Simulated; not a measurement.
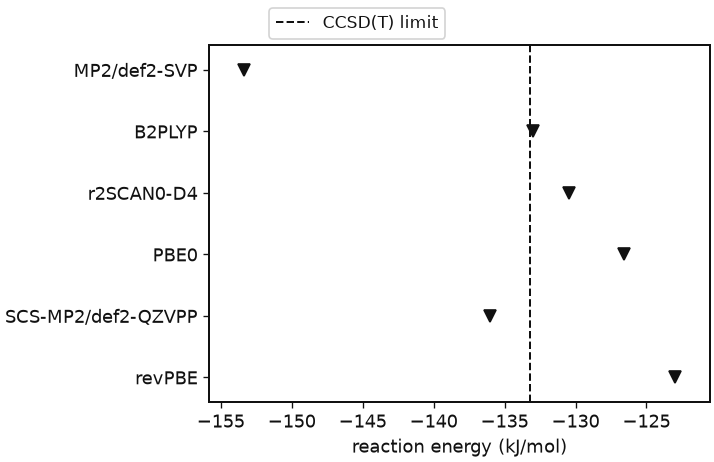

Electronic reaction energy of C₂H₇BO (CBCO) + SiNH₅ (N[SiH3]) → CH₈BNSi (CBN[SiH3]) + CH₄O (CO) (SMILES in brackets) at several levels (functionals in def2-TZVPP unless a basis is named), isolated molecules at PBE0-D4 triple-zeta geometries, minima by their frequencies, no zero-point or thermal terms. The line is frozen-core CCSD(T) at the basis limit (MP2 extrapolated from triple and quadruple zeta, plus CCSD(T) less MP2 in a smaller set). B2PLYP holds a correlation term that converges slowly with the basis, so part of the distance to the limit is basis error. No dispersion term is added to B2PLYP, PBE0 and revPBE. The distance of MP2/def2-SVP and SCS-MP2/def2-QZVPP to the limit includes basis error.

**What range do the values span, the line included?**

From −153.4 kJ/mol (MP2/def2-SVP) to −123.0 kJ/mol (revPBE).

**What do zero-point energy and temperature add?**

Zero-point change 9.1 kJ/mol; at 298.15 K and 1 bar the CCSD(T) limit plus thermal terms gives an enthalpy of reaction of −126.0 and a free energy of −120.7 kJ/mol (harmonic PBE0-D4 modes, ideal gas).

Caveats: one conformer of each flexible molecule.
